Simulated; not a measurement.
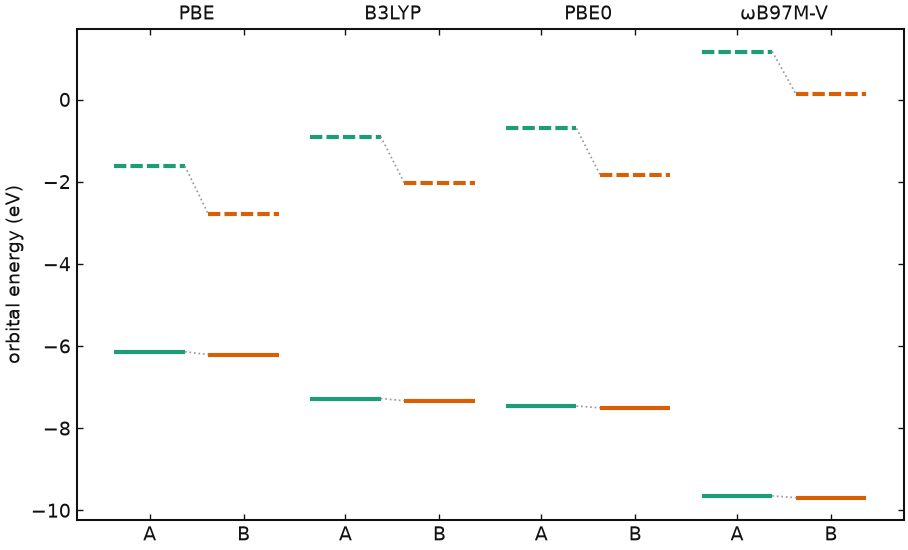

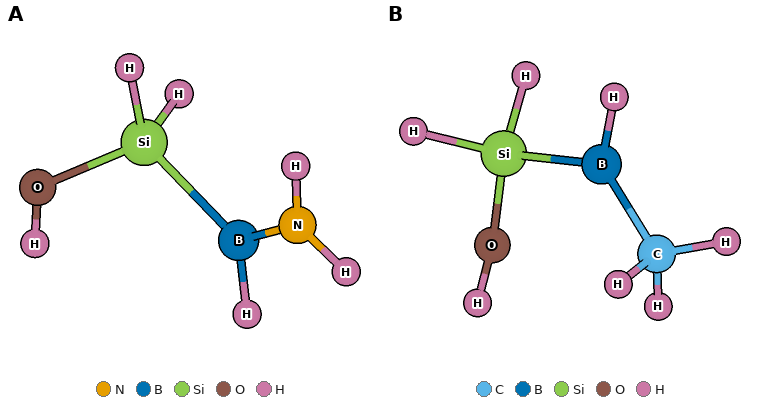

One change: A, BSiNH₆O (SMILES NB[SiH2]O), becomes B, CH₇BOSi (SMILES CB[SiH2]O). NH₂ on B is replaced by CH₃. HOMO (solid) and LUMO (dashed) computed in def2-TZVPP at PBE0-D4/def2-TZVP geometries, both minima by their frequencies, gas phase. Empty levels above zero depend strongly on the basis.

> What does the change do to HOMO and LUMO?

PBE: the HOMO falls by 0.07 eV, the LUMO falls by 1.17 eV, and the separation goes from 4.52 to 3.42 eV. B3LYP: the HOMO falls by 0.05 eV, the LUMO falls by 1.12 eV, and the separation goes from 6.38 to 5.31 eV. PBE0: the HOMO falls by 0.04 eV, the LUMO falls by 1.12 eV, and the separation goes from 6.76 to 5.68 eV. ωB97M-V: the HOMO falls by 0.04 eV, the LUMO falls by 1.03 eV, and the separation goes from 10.82 to 9.83 eV.

> Do the functionals agree on the effect?

They agree on the direction for both levels; the HOMO shift lies between −0.07 and −0.04 eV and the LUMO shift between −1.17 and −1.03 eV, while the separations themselves differ by up to 6.4 eV between functionals.

Caveats: one conformer of each flexible molecule.
